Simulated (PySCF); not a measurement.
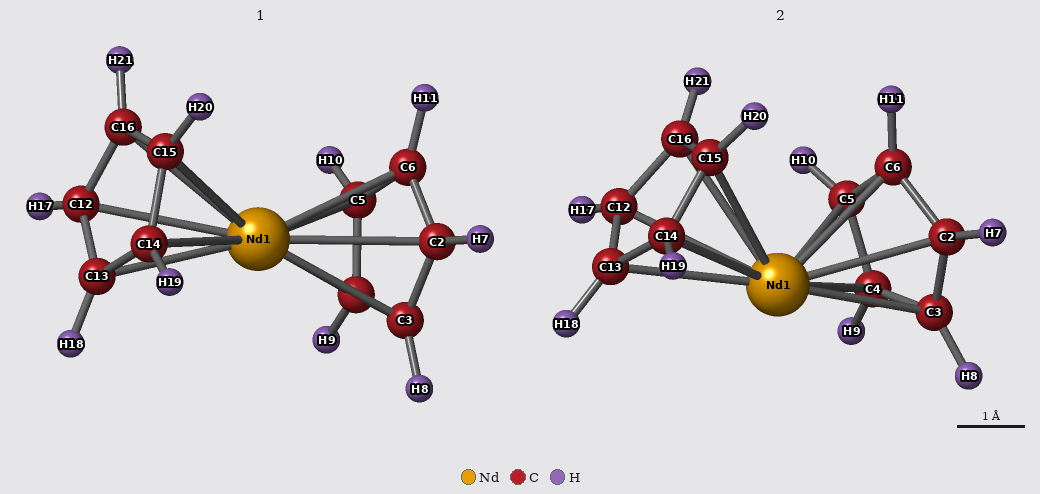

Two geometries of C10H10Nd (charge +1), drawn at one scale. One is the start of a relaxation, the other its converged end. The picture is a ball-and-stick view, seen at a tilt.

Level of theory: PySCF, RKS TPSS, Nd lcecp-1-SVP with ECP49, C def2-SVP, H def2-SVP; non-relativistic Hamiltonian with scalar-relativistic core potentials; density fitting. 

Which of the two is the end point?

Answer. Structure 2 is the relaxed one. The start is a saddle point found before, displaced along its imaginary mode. Over 17 geometry steps the energy falls by 7.88 kcal/mol. Largest force component: 0.19 eV/Å at the start, 0.018 eV/Å at the end. The largest move after the best rigid fit is that of H21, 1.06 Å. Largest moves by element: H 1.06 Å, Nd 0.71 Å, C 0.67 Å. Some distances before and after: Nd1–C16 2.746 → 2.663 Å, Nd1–C5 2.742 → 2.659 Å, Nd1–C15 2.737 → 2.667 Å, Nd1–C12 2.734 → 2.679 Å. Bond angles that change, for instance: Nd1–C4–C5 75.4° → 73.0°, Nd1–C3–H8 118.8° → 120.8°. Cost: 7.3 min on 4 threads of Arm Neoverse V1, on a shared host, peak memory 5 GiB.
